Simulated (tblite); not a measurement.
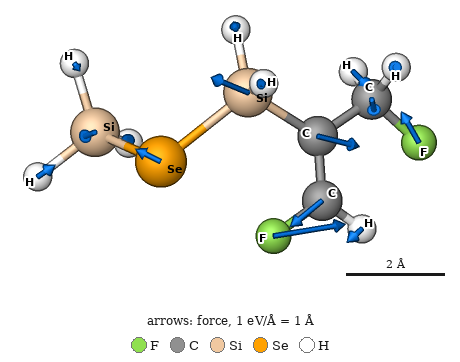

Starting geometry of C3H8F2SeSi2 with the computed forces as blue arrows. A ball-and-stick model, seen face on.

Theory: GFN2-xTB geometry optimisation, gas phase (tblite 0.8.0). 

Question: Is this structure relaxed? If not, where do the atoms go?

Answer: It isn't relaxed: the largest force vector, on an F atom, is 1.61 eV/Å. The final displacements have little in common with the starting forces (cosine between the two patterns 0.12). The largest move after the best rigid fit is that of the Se atom, 2.64 Å. By element the largest moves are Se 2.64 Å, H 2.00 Å, F 0.85 Å, C 0.60 Å, Si 0.56 Å. Near-neighbour distances that change, for instance: C–Si 1.842 → 1.892 Å, C–F 1.378 → 1.343 Å, C–H 1.126 → 1.097 Å, H–Si 1.488 → 1.460 Å. Among the angles between lasting bonds that change: Se–Si–H 113.1° → 104.6°, Si–Se–Si 109.9° → 101.4°, Se–Si–H 112.0° → 103.9°. Among other motions, groups turn about Se–Si by about 170°, Se–Si by about 115°, C–Si by about 90°. After 216 geometry steps the energy has fallen by 40.9 kJ/mol. Cost: 2.7 s on 1 thread of Intel(R) Xeon(R) Processor @ 2.70GHz, with other jobs on the host.
